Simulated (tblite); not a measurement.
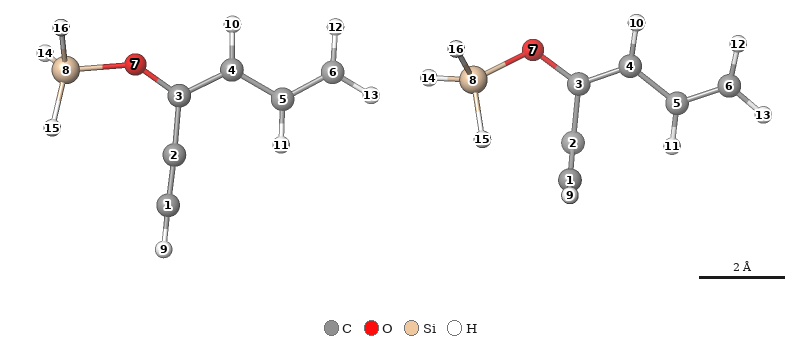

Two geometries of C6H8OSi (charge +1, multiplicity 2), drawn at one scale. One is the start of a relaxation, the other its converged end. Style: ball-and-stick. Shown face on.

All numbers below come from GFN2-xTB geometry optimisation, gas phase (tblite). 

Question: Which one is relaxed?

Answer: The left one is the relaxed one. The largest move after the best rigid fit is that of H9, 1.63 Å. By element the largest moves are H 1.63 Å, C 1.04 Å, O 0.57 Å, Si 0.30 Å. Near-neighbour distances that change, for instance: C1–C2 1.316 → 1.205 Å, C3–C4 1.314 → 1.404 Å, C3–O7 1.377 → 1.292 Å, C2–C3 1.491 → 1.412 Å. Bond angles that change, for instance: C1–C2–C3 112.7° → 177.6°, C3–O7–Si8 118.3° → 140.4°, C2–C1–H9 157.4° → 178.7°. Among other motions, groups turn about C3–O7 by about 40°. The energy falls by 286.7 kJ/mol in 98 geometry steps.

The GFN2-xTB geometry optimisation behind this (16 atoms in its input) needed 1.1 s of wall time on one thread of Arm Neoverse N1, with a peak memory of 0.18 GiB. The host was shared with other jobs, which can slow a run.
